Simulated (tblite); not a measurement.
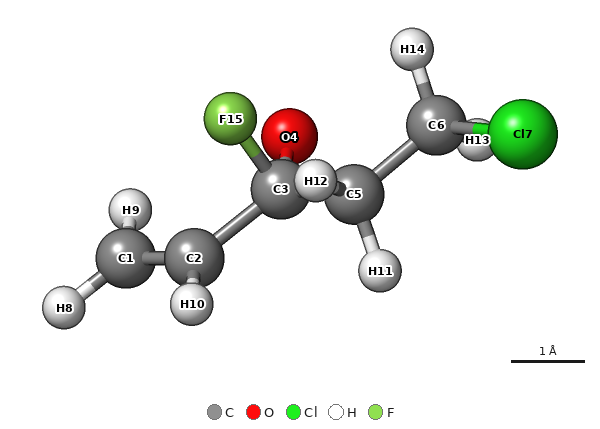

The starting structure (ball-and-stick view, seen at a tilt; atoms are numbered from 1 in the order of the input). Bond lengths as drawn: C–C 1.32 to 1.53 Å, C–Cl 1.80 Å, C–F 1.34 Å, C–H 1.07 to 1.12 Å and C–O 1.19 Å.

# C₅H₇ClFO (charge −1): geometry relaxation (part 1 of 4)

- system: C₅H₇ClFO, charge −1
- method: GFN2-xTB geometry optimisation, gas phase (tblite 0.8.0)

### Input
```
{"job": {"kind": "relax", "xc": "GFN2-xTB", "basis": "xTB"}, "charge": -1, "multiplicity": 1}
C     -2.713300    -0.044200    -0.737100
C     -1.437900     0.133800    -1.007400
C     -0.385300    -0.094800     0.078900
O     -0.699900    -0.398500     1.185900
C      1.031200     0.124400    -0.330300
C      1.997000    -0.114400     0.778300
Cl     3.695200     0.161800     0.233100
H     -3.478400     0.123800    -1.496200
H     -3.047300    -0.339600     0.269000
H     -1.085600     0.416700    -1.973400
H      1.125900     1.151300    -0.742000
H      1.243300    -0.540500    -1.198400
H      1.814300     0.568500     1.645800
H      1.953800    -1.144300     1.151200
F     -0.340700    -1.400400    -0.222300
```

The first line tells a small driver script what to run in tblite; the rest is the geometry in Å.

Run on 1 CPU thread, shared host.

Command:
```bash
OMP_NUM_THREADS=1 python <driver script> task.json out
```

### Log
```
step      E/eV     max force
  0    -752.97975   14.530
  1    -755.52345    5.880
  2    -756.31134    2.589
  3    -756.56232    3.690
  4    -756.67128    0.907
  5    -756.72692    0.665
  6    -756.77864    0.737
  7    -756.80083    0.463
  8    -756.81122    0.299
  9    -756.81618    0.235
 10    -756.81993    0.245
 11    -756.82383    0.173
 12    -756.82751    0.210
 13    -756.83269    0.284
 14    -756.83820    0.234
 15    -756.84318    0.181
 16    -756.84629    0.149
 17    -756.84888    0.217
 18    -756.85158    0.187
 19    -756.85343    0.090
 20    -756.85456    0.076
 21    -756.85560    0.114
 22    -756.85703    0.144
 23    -756.85883    0.116
 24    -756.86068    0.098
 25    -756.86228    0.092
 26    -756.86370    0.132
 27    -756.86516    0.122
 28    -756.86672    0.104
 29    -756.86821    0.088
 30    -756.86965    0.107
 31    -756.87132    0.117
 32    -756.87348    0.138
 33    -756.87640    0.193
 34    -756.88017    0.189
 35    -756.88479    0.191
 36    -756.88965    0.168
 37    -756.89391    0.168
 38    -756.89753    0.216
 39    -756.90065    0.189
 40    -756.90307    0.131
 41    -756.90259    0.178
 42    -756.90560    0.112
 43    -756.90635    0.068
 44    -756.90765    0.048
 45    -756.90811    0.053
 46    -756.90860    0.051
 47    -756.90898    0.046
 48    -756.90941    0.054
 49    -756.90975    0.046
 50    -756.90998    0.029
 51    -756.91012    0.029
 52    -756.91029    0.039
 53    -756.91054    0.054
 54    -756.91087    0.054
 55    -756.91120    0.044
 56    -756.91144    0.039
 57    -756.91161    0.035
 58    -756.91181    0.038
 59    -756.91203    0.037
 60    -756.91225    0.044
 61    -756.91241    0.041
 62    -756.91253    0.035
 63    -756.91265    0.030
 64    -756.91279    0.027
 65    -756.91294    0.030
 66    -756.91310    0.033
 67    -756.91330    0.034
 68    -756.91352    0.038
 69    -756.91370    0.023
 70    -756.91382    0.026
 71    -756.91393    0.026
 72    -756.91406    0.037
 73    -756.91421    0.048
 74    -756.91435    0.034
 75    -756.91445    0.024
 76    -756.91454    0.023
 77    -756.91464    0.027
 78    -756.91474    0.030
 79    -756.91481    0.018
 80    -756.91485    0.019
 81    -756.91490    0.019
 82    -756.91496    0.027
 83    -756.91504    0.023
 84    -756.91510    0.017
 85    -756.91516    0.017
 86    -756.91522    0.022
 87    -756.91533    0.036
 88    -756.91549    0.039
 89    -756.91565    0.033
 90    -756.91575    0.024
 91    -756.91581    0.024
 92    -756.91588    0.023
 93    -756.91596    0.024
 94    -756.91606    0.034
 95    -756.91614    0.025
 96    -756.91618    0.021
 97    -756.91622    0.014
 98    -756.91625    0.017
 99    -756.91627    0.009
```

### Trajectory as extended XYZ (Å, eV, eV/Å), 54 of the 100 frames kept, from step=0 to step=99
```
15
Properties=species:S:1:pos:R:3:forces:R:3 step=0 energy=-752.97975
C    -2.7133   -0.0442   -0.7371   -0.6250   0.1730   0.1790
C    -1.4379    0.1338   -1.0074   -0.7210   2.4860   0.2380
C    -0.3853   -0.0948    0.0789   -0.5100  -1.1470  -3.0210
O    -0.6999   -0.3985    1.1859   -3.3050   6.1710  12.7330
C     1.0312    0.1244   -0.3303    2.6430   3.2180  -2.0780
C     1.9970   -0.1144    0.7783    0.1310   0.2580   0.8550
Cl    3.6952    0.1618    0.2331   -0.2310  -0.0240   0.1780
H    -3.4784    0.1238   -1.4962    0.0350  -0.3540   0.1570
H    -3.0473   -0.3396    0.2690    0.3460   0.2960  -0.6480
H    -1.0856    0.4167   -1.9734    0.1550   0.1190  -0.6440
H     1.1259    1.1513   -0.7420    0.4080   0.0930   0.2910
H     1.2433   -0.5405   -1.1984    0.0380   0.3030   0.4690
H     1.8143    0.5685    1.6458    0.1520  -0.4140  -0.7040
H     1.9538   -1.1443    1.1512   -0.0300   0.1780  -0.2050
F    -0.3407   -1.4004   -0.2223    1.5150 -11.3570  -7.8000
15
Properties=species:S:1:pos:R:3:forces:R:3 step=2 energy=-756.31134
C    -2.7261   -0.0370   -0.7356    0.0190   0.3530  -0.1670
C    -1.4512    0.1871   -0.9917    0.2690   0.2450   0.7350
C    -0.4153   -0.1569    0.1002   -0.5130  -1.1140   1.7660
O    -0.7378   -0.2575    1.3411    0.5970   1.6050  -1.9420
C     1.0708    0.1713   -0.3649   -0.5670  -0.3380   0.4870
C     2.0018   -0.1066    0.7921    0.0720   0.0990  -0.4140
Cl    3.6890    0.1610    0.2394    0.0090  -0.0030   0.2380
H    -3.4792    0.1153   -1.4928   -0.2280  -0.1210  -0.0210
H    -3.0386   -0.3327    0.2543    0.0710   0.0810  -0.1090
H    -1.0823    0.4210   -1.9884   -0.0150   0.0850   0.2440
H     1.1385    1.1725   -0.7403    0.1730   0.7530   0.0160
H     1.2482   -0.5300   -1.1875    0.2380   0.2600   0.0730
H     1.8174    0.5605    1.6310    0.0250   0.0870  -0.0270
H     1.9513   -1.1396    1.1446   -0.1080   0.1170  -0.2190
F    -0.3143   -1.6246   -0.3666   -0.0430  -2.1110  -0.6600
15
Properties=species:S:1:pos:R:3:forces:R:3 step=4 energy=-756.67128
C    -2.7258   -0.0215   -0.7403    0.0460   0.2130   0.0650
C    -1.4428    0.2002   -0.9633    0.1860  -0.3980  -0.0230
C    -0.4283   -0.2017    0.1285    0.2690   0.4840  -0.6450
O    -0.7295   -0.1778    1.3257    0.0770   0.2340  -0.0970
C     1.0546    0.1667   -0.3546   -0.2750   0.0910  -0.0580
C     2.0045   -0.1013    0.7807   -0.0580   0.0240  -0.0130
Cl    3.6896    0.1611    0.2499    0.0830   0.0310   0.1320
H    -3.4886    0.1097   -1.4934   -0.0870   0.0200  -0.0060
H    -3.0352   -0.3282    0.2473   -0.0420   0.0540  -0.0740
H    -1.0823    0.4251   -1.9769    0.0160   0.0660   0.5680
H     1.1453    1.2003   -0.7364   -0.1730  -0.2390   0.3730
H     1.2580   -0.5172   -1.1825    0.1310   0.1710  -0.0100
H     1.8195    0.5623    1.6266    0.0480   0.0540  -0.0690
H     1.9467   -1.1339    1.1340   -0.0600   0.0840  -0.1930
F    -0.3135   -1.7402   -0.4105   -0.1610  -0.8910   0.0500
15
Properties=species:S:1:pos:R:3:forces:R:3 step=6 energy=-756.77864
C    -2.7229   -0.0026   -0.7385   -0.2330  -0.0390   0.0870
C    -1.4340    0.1786   -0.9531   -0.0150  -0.3240  -0.1570
C    -0.4184   -0.1904    0.1039   -0.1130   0.4450   0.5770
O    -0.7201   -0.1318    1.3122    0.2510  -0.0810  -0.6590
C     1.0366    0.1657   -0.3551    0.2410  -0.0880  -0.0650
C     2.0011   -0.0964    0.7757   -0.0470  -0.0010  -0.0040
Cl    3.6938    0.1632    0.2622   -0.0450   0.0380   0.0540
H    -3.4951    0.1098   -1.4926    0.1390   0.1200   0.0760
H    -3.0369   -0.3230    0.2404   -0.0810   0.0270   0.0350
H    -1.0785    0.4323   -1.9417    0.1990   0.1100  -0.0210
H     1.1357    1.1996   -0.7118   -0.2500  -0.0340   0.1950
H     1.2703   -0.5011   -1.1821    0.0740   0.0170  -0.1760
H     1.8232    0.5665    1.6205   -0.0130   0.0690  -0.0010
H     1.9406   -1.1276    1.1177   -0.0600  -0.0450  -0.0860
F    -0.3229   -1.8392   -0.4228   -0.0460  -0.2140   0.1460
15
Properties=species:S:1:pos:R:3:forces:R:3 step=7 energy=-756.80083
C    -2.7266    0.0025   -0.7361    0.0750  -0.0700   0.0270
C    -1.4315    0.1645   -0.9532   -0.2740  -0.2080  -0.0930
C    -0.4154   -0.1761    0.0994   -0.0970   0.1880   0.4120
O    -0.7139   -0.1201    1.3018    0.1570  -0.0570  -0.2680
C     1.0359    0.1635   -0.3565    0.2500  -0.0730  -0.0630
C     1.9989   -0.0949    0.7741    0.0120  -0.0270   0.0270
Cl    3.6944    0.1648    0.2672   -0.0600   0.0380   0.0340
H    -3.4945    0.1124   -1.4909    0.0950   0.1400   0.0220
H    -3.0393   -0.3208    0.2390   -0.1150   0.0000   0.1210
H    -1.0732    0.4368   -1.9307    0.2120   0.0880  -0.2000
H     1.1273    1.1983   -0.6998   -0.2060   0.0870   0.0930
H     1.2756   -0.4956   -1.1856    0.0540  -0.0290  -0.2060
H     1.8241    0.5693    1.6185   -0.0380   0.0490   0.0020
H     1.9375   -1.1266    1.1107   -0.0560  -0.0730  -0.0410
F    -0.3270   -1.8742   -0.4231   -0.0080  -0.0510   0.1330
15
Properties=species:S:1:pos:R:3:forces:R:3 step=9 energy=-756.81618
C    -2.7299    0.0016   -0.7323    0.1880  -0.0670  -0.0150
C    -1.4339    0.1481   -0.9596   -0.0950  -0.0020   0.0100
C    -0.4144   -0.1600    0.1007    0.0440  -0.1780  -0.1390
O    -0.7060   -0.1162    1.2951    0.0090   0.0620   0.2270
C     1.0434    0.1602   -0.3605   -0.0180   0.0020  -0.0480
C     1.9986   -0.0956    0.7747    0.0310  -0.0340   0.0040
Cl    3.6928    0.1675    0.2719   -0.0130   0.0310   0.0320
H    -3.4903    0.1203   -1.4891   -0.0030   0.1140  -0.0230
H    -3.0460   -0.3194    0.2432   -0.0840   0.0020   0.0830
H    -1.0620    0.4423   -1.9302    0.0780  -0.0200  -0.1080
H     1.1133    1.2005   -0.6883   -0.0940   0.1030   0.0150
H     1.2810   -0.4934   -1.1967    0.0290   0.0140  -0.1180
H     1.8228    0.5728    1.6172   -0.0530  -0.0070  -0.0210
H     1.9332   -1.1292    1.1048   -0.0370  -0.0550  -0.0030
F    -0.3301   -1.8957   -0.4159    0.0180   0.0360   0.1040
15
Properties=species:S:1:pos:R:3:forces:R:3 step=11 energy=-756.82383
C    -2.7275   -0.0053   -0.7307    0.0520   0.0020  -0.0300
C    -1.4338    0.1434   -0.9644    0.0620   0.0130   0.0610
C    -0.4132   -0.1661    0.1009    0.0540  -0.1630  -0.0170
O    -0.7006   -0.1139    1.3001    0.0430   0.0610  -0.0710
C     1.0463    0.1591   -0.3655   -0.0860   0.0170  -0.0210
C     1.9999   -0.0984    0.7749   -0.0630  -0.0100  -0.0650
Cl    3.6910    0.1705    0.2752    0.0220   0.0170   0.0350
H    -3.4871    0.1313   -1.4886    0.0110   0.0670   0.0300
H    -3.0534   -0.3184    0.2492    0.0140   0.0270  -0.0720
H    -1.0533    0.4419   -1.9375   -0.0400  -0.0880   0.0800
H     1.1016    1.2072   -0.6839   -0.0460  -0.0340   0.0290
H     1.2844   -0.4918   -1.2089    0.0110   0.1110  -0.0030
H     1.8183    0.5732    1.6154   -0.0470  -0.0570  -0.0470
H     1.9293   -1.1341    1.1032   -0.0130   0.0090  -0.0150
F    -0.3295   -1.8947   -0.4045    0.0260   0.0270   0.1070
15
Properties=species:S:1:pos:R:3:forces:R:3 step=13 energy=-756.83269
C    -2.7212   -0.0126   -0.7306   -0.0760   0.1030  -0.0260
C    -1.4282    0.1345   -0.9653    0.0540  -0.0520   0.0590
C    -0.4070   -0.1850    0.0978   -0.0230   0.0020   0.1750
O    -0.6886   -0.1007    1.3014    0.0570  -0.0440  -0.2750
C     1.0439    0.1580   -0.3741    0.0060  -0.0100   0.0170
C     1.9962   -0.1026    0.7691   -0.0690   0.0130  -0.0760
Cl    3.6903    0.1765    0.2842    0.0040  -0.0070   0.0240
H    -3.4814    0.1527   -1.4850    0.0430   0.0240   0.0460
H    -3.0627   -0.3143    0.2507    0.1070   0.0170  -0.1570
H    -1.0433    0.4352   -1.9384   -0.0930  -0.1070   0.1330
H     1.0796    1.2145   -0.6725   -0.0110  -0.1030   0.0160
H     1.2915   -0.4786   -1.2271   -0.0060   0.1350   0.0290
H     1.8082    0.5695    1.6083   -0.0570  -0.0810  -0.0480
H     1.9221   -1.1396    1.0973    0.0150   0.0560  -0.0440
F    -0.3270   -1.9035   -0.3809    0.0490   0.0540   0.1260
15
Properties=species:S:1:pos:R:3:forces:R:3 step=15 energy=-756.84318
C    -2.7147   -0.0140   -0.7324   -0.0820   0.1610   0.0010
C    -1.4206    0.1189   -0.9625   -0.0420  -0.0800   0.0050
C    -0.3983   -0.2074    0.0948   -0.0670   0.0840   0.1200
O    -0.6728   -0.0900    1.2961   -0.0220  -0.0810  -0.0330
C     1.0412    0.1565   -0.3840    0.0610  -0.0140   0.0200
C     1.9885   -0.1073    0.7575    0.0490   0.0170  -0.0080
Cl    3.6894    0.1834    0.2969   -0.0270  -0.0230   0.0060
H    -3.4722    0.1818   -1.4789    0.0050   0.0100  -0.0460
H    -3.0673   -0.3088    0.2435    0.1010  -0.0330  -0.0470
H    -1.0368    0.4189   -1.9319   -0.0440  -0.0620   0.0090
H     1.0513    1.2168   -0.6576    0.0310  -0.0110  -0.0240
H     1.2998   -0.4536   -1.2492   -0.0040   0.0450  -0.0320
H     1.7907    0.5592    1.5965   -0.0710  -0.0400   0.0030
H     1.9142   -1.1433    1.0870    0.0320   0.0200  -0.0720
F    -0.3200   -1.9073   -0.3408    0.0790   0.0070   0.0970
15
Properties=species:S:1:pos:R:3:forces:R:3 step=17 energy=-756.84888
C    -2.7147   -0.0052   -0.7338   -0.0030   0.0890   0.0150
C    -1.4191    0.1071   -0.9608   -0.0520  -0.0140  -0.0280
C    -0.3962   -0.2161    0.0970   -0.0060   0.0100  -0.0500
O    -0.6672   -0.0916    1.2951   -0.0810  -0.0020   0.2010
C     1.0420    0.1558   -0.3883   -0.0110   0.0310  -0.0060
C     1.9870   -0.1092    0.7507    0.0470   0.0040   0.0280
Cl    3.6879    0.1858    0.3036    0.0070  -0.0040  -0.0050
H    -3.4675    0.1985   -1.4791   -0.0460   0.0220  -0.0940
H    -3.0634   -0.3082    0.2370    0.0150  -0.0340   0.0710
H    -1.0371    0.4048   -1.9285    0.0150  -0.0270  -0.0760
H     1.0389    1.2166   -0.6523    0.0530   0.0640  -0.0290
H     1.3031   -0.4375   -1.2626   -0.0080  -0.0230  -0.0410
H     1.7763    0.5504    1.5906   -0.0470  -0.0030   0.0380
H     1.9126   -1.1445    1.0775    0.0360  -0.0400  -0.0660
F    -0.3103   -1.9030   -0.3111    0.0830  -0.0710   0.0440
15
Properties=species:S:1:pos:R:3:forces:R:3 step=19 energy=-756.85343
C    -2.7175    0.0087   -0.7338    0.0220  -0.0390   0.0050
C    -1.4202    0.0971   -0.9611    0.0010   0.0350  -0.0200
C    -0.3969   -0.2220    0.1019    0.0170  -0.0060  -0.0500
O    -0.6675   -0.0922    1.3013   -0.0510   0.0280   0.0540
C     1.0420    0.1574   -0.3916   -0.0510   0.0490  -0.0070
C     1.9882   -0.1100    0.7469   -0.0450  -0.0120   0.0060
Cl    3.6874    0.1872    0.3084    0.0370   0.0270  -0.0050
H    -3.4667    0.2123   -1.4853   -0.0180   0.0180  -0.0130
H    -3.0583   -0.3096    0.2355   -0.0510   0.0310   0.0500
H    -1.0370    0.3915   -1.9302    0.0310  -0.0250  -0.0470
H     1.0340    1.2205   -0.6503    0.0470   0.0400  -0.0080
H     1.3048   -0.4259   -1.2747   -0.0410  -0.0220   0.0340
H     1.7620    0.5429    1.5886    0.0060  -0.0120   0.0330
H     1.9144   -1.1478    1.0647    0.0330  -0.0520  -0.0480
F    -0.2963   -1.9064   -0.2856    0.0640  -0.0610   0.0160
15
Properties=species:S:1:pos:R:3:forces:R:3 step=21 energy=-756.85560
C    -2.7188    0.0129   -0.7333   -0.0020  -0.0650  -0.0120
C    -1.4210    0.0953   -0.9623    0.0230  -0.0020  -0.0020
C    -0.3979   -0.2228    0.1039   -0.0160   0.0410   0.0150
O    -0.6710   -0.0899    1.3045   -0.0090   0.0010  -0.1140
C     1.0396    0.1607   -0.3924   -0.0040   0.0140   0.0220
C     1.9868   -0.1107    0.7461   -0.0270  -0.0130  -0.0150
Cl    3.6890    0.1892    0.3097   -0.0100   0.0340   0.0050
H    -3.4677    0.2174   -1.4885    0.0270   0.0030   0.0600
H    -3.0588   -0.3081    0.2379   -0.0390   0.0700  -0.0240
H    -1.0353    0.3854   -1.9337    0.0060  -0.0340   0.0120
H     1.0366    1.2252   -0.6504    0.0200   0.0000   0.0060
H     1.3024   -0.4234   -1.2762   -0.0560   0.0010   0.0580
H     1.7574    0.5394    1.5905    0.0260  -0.0440   0.0110
H     1.9176   -1.1519    1.0561    0.0170  -0.0150  -0.0400
F    -0.2865   -1.9147   -0.2770    0.0450   0.0100   0.0180
```

Cost: a run of the GFN2-xTB geometry optimisation behind this (15 atoms in its input) needed 1.1 s of wall time on one thread of Arm Neoverse V2. The machine was shared, so the time is rough.
